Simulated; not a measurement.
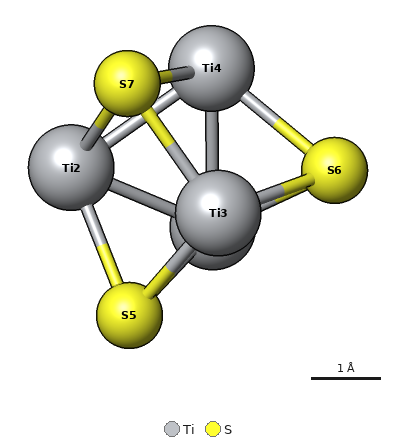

The structure (ball-and-stick view, seen at a tilt; atoms are numbered from 1 in the order of the input). Sticks mark near contacts. Bond lengths as drawn: S–Ti 2.32 to 2.36 Å and Ti–Ti 2.51 to 2.52 Å.

# Two runs on Ti4S3

System: Ti4S3.
Method of run A: RKS PBE0-D4/def2-TZVP.

The geometry comes from this level: PBE-D4/def2-SVP. Text and figures count atoms from 1; the logs count them from 0 in places.

**Input file, run A**
```yaml
crystal:
  periodic: [false, false, false]
  atoms:
    - {symbol: Ti, position_ang: [0.714851, -1.547268, 0.326994]}
    - {symbol: Ti, position_ang: [1.291011, 0.857382, 0.788314]}
    - {symbol: Ti, position_ang: [-0.518586, 0.365556, -1.271429]}
    - {symbol: Ti, position_ang: [-0.964260, -0.046765, 1.442622]}
    - {symbol: S, position_ang: [1.743158, -0.166315, -1.292890]}
    - {symbol: S, position_ang: [-1.554478, -1.491253, -0.333132]}
    - {symbol: S, position_ang: [-0.711706, 2.028673, 0.339532]}
basis:
  gaussian: {orbitals: def2-TZVP}
hamiltonian: {xc: pbe0, dispersion: d4}
scf: {omitted_lower_state_checks: [starts]}
output: {orbitals: {seedname: orbitals}}
```

Launched with:
```bash
dft run in.yaml --threads 4 --pin off --events-out ev --progress --plain --max-ram 6963MiB
```

Hardware: 4 threads of Arm Neoverse V2, 23 GiB of memory available, shared host.

**Output (run A)**
```
Functional definition: PBE0
  parameter a = 0.25
  parameter kappa = 0.804
  parameter beta = 0.06672455060314922
  exchange = (1 - a)*pbe_x(kappa = kappa, mu = beta*pi^2/3) + a*exact_x
  correlation = pbe_c(beta = beta)
these checks for a lower state are left out or cut short: starts
2677 factors; their error is unknown
mean field evaluation 1: about -124912.7468 eV, gradient 1.1e2 eV
mean field evaluation 2: about -124622.5098 eV, gradient 2.9e2 eV
mean field evaluation 4: about -124913.5907 eV, gradient 1.3e2 eV
mean field evaluation 8: about -124937.5414 eV, gradient 2.0e1 eV
mean field evaluation 16: about -124938.3406 eV, gradient 5.2e-2 eV
mean field evaluation 32: about -124938.8951 eV, gradient 3.9e-4 eV
mean field -124938.89514322 eV, -4591.4197098886 hartree, gradient 2.7e-5 eV, S^2 0.000000; 0 other end points of the search recorded, 0 dependent functions left out
reference -124938.89517987 eV, -4591.4197112354 hartree; 68, 68 occupied and 223, 223 virtual orbitals, 2677 factors
Total energy: -124939.25273975 eV, -4591.4328513185 hartree
Checks for a lower state left out: starts
```

Run B used a changed input.

**The two runs side by side**

```csv
quantity,run A,run B
outcome,converged,converged
total energy (hartree),−4591.432851,−4591.465573
HOMO (eV),−3.61,−4.27
LUMO (eV),−1.80,−1.80
basis functions,291,291
⟨S²⟩,–,3.512
wall time (shared host),35 s,1.9 min
```

Which change of the input explains these differences?

The change (lines with − go, lines with + come):
```diff
+magnetization: {spin_polarized: true, initial_magnetization: 2}
```

With the same method and basis, run B lies 20.5 kcal/mol lower. The HOMO goes from −3.61 to −4.27 eV. On the same kind of shared host run B took about 3.3 times as long.

**Output (run B)**
```
Functional definition: PBE0
  parameter a = 0.25
  parameter kappa = 0.804
  parameter beta = 0.06672455060314922
  exchange = (1 - a)*pbe_x(kappa = kappa, mu = beta*pi^2/3) + a*exact_x
  correlation = pbe_c(beta = beta)
these checks for a lower state are left out or cut short: starts
2250 factors; integrals over basis functions are off by at most 1.1e-3 eV
mean field evaluation 1: about -124913.8306 eV, gradient 7.5e1 eV
mean field evaluation 2: about -124640.9545 eV, gradient 2.1e2 eV
mean field evaluation 4: about -124899.4218 eV, gradient 1.1e2 eV
mean field evaluation 8: about -124938.1875 eV, gradient 1.2e1 eV
mean field evaluation 16: about -124939.3414 eV, gradient 1.1e0 eV
mean field evaluation 32: about -124939.7579 eV, gradient 5.4e-1 eV
mean field -124939.78553554 eV, -4591.4524312028 hartree, gradient 7.5e-6 eV, S^2 3.511864; 0 other end points of the search recorded, 0 dependent functions left out
reference -124939.78557422 eV, -4591.4524326243 hartree; 69, 67 occupied and 222, 224 virtual orbitals, 2250 factors
Total energy: -124940.14313410 eV, -4591.4655727074 hartree
Checks for a lower state left out: starts
```

For run B: ⟨S²⟩ is 3.51 against 2.00 for a pure state: the solution is spin-contaminated.
